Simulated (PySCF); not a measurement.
# CH$_{3}$CuN$_{2}$ (charge +1): single-point calculation

CH$_{3}$CuN$_{2}$ (Cu(NH3)(CN)), charge +1, multiplicity 2, computed with B3LYP/STO-3G, UKS (PySCF 2.14.0).

The run did not end well. The geometry is that of the parent species in another charge or spin state. The geometry comes from this level: GFN2-xTB.

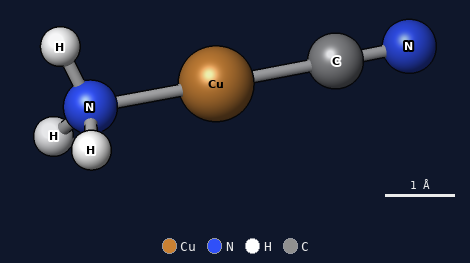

The input geometry (ball-and-stick view, seen at a tilt). Sticks mark near contacts.

### The input (calc.py)
```python
from pyscf import gto, dft

molecule = gto.Mole()
molecule.atom = [
    ('Cu', (0.005550, -0.000110, -0.568410)),
    ('N', (-0.002140, -0.014570, 1.389440)),
    ('H', (-0.191990, 0.924400, 1.736280)),
    ('H', (0.904770, -0.324620, 1.735410)),
    ('H', (-0.725230, -0.650040, 1.723310)),
    ('C', (0.006490, 0.022330, -2.431350)),
    ('N', (0.002560, 0.042600, -3.584670)),
]
molecule.spin = 1
molecule.charge = 1
molecule.max_memory = 1860
molecule.basis = 'sto-3g'
molecule.verbose = 3
molecule.build()

mf = dft.UKS(molecule)
mf.xc = 'b3lyp'
mf.grids.level = 4
mf.conv_tol = 1e-10
mf.kernel()
if not mf.converged:
    mf = mf.newton().run(mf.mo_coeff, mf.mo_occ)

e_tot = mf.e_tot
print('Final energy', e_tot)
```

Run on 1 thread of AMD EPYC 7571, 16 GiB of memory available, shared host.

Command:
```bash
OMP_NUM_THREADS=1 python calc.py
```

### Log
```
WARN: HOMO -0.128698595156235 >= LUMO -0.128698595156224

WARN: HOMO -0.258952745238068 >= LUMO -0.25816074180651

WARN: HOMO -0.208854848760066 >= LUMO -0.208848054387889

WARN: HOMO -0.709555247709602 >= LUMO -0.709269150935432

WARN: HOMO 0.227324655039024 >= LUMO 0.227596699162257

WARN: HOMO -0.79272887638015 >= LUMO -0.792462476567014

WARN: HOMO -0.893405376401233 >= LUMO -0.892957462162335

SCF not converged.
SCF energy = -1734.05364421347 after 50 cycles  <S^2> = 1.7498161  2S+1 = 2.8282971
```

### Outcome

| quantity | value |
| --- | --- |
| outcome | stopped at the time limit |
| basis functions | 36 |
| wall time | 2.5 min |
| peak memory | 0.44 GiB |

### What went wrong

The run was cut off by its time limit, so the output is incomplete.
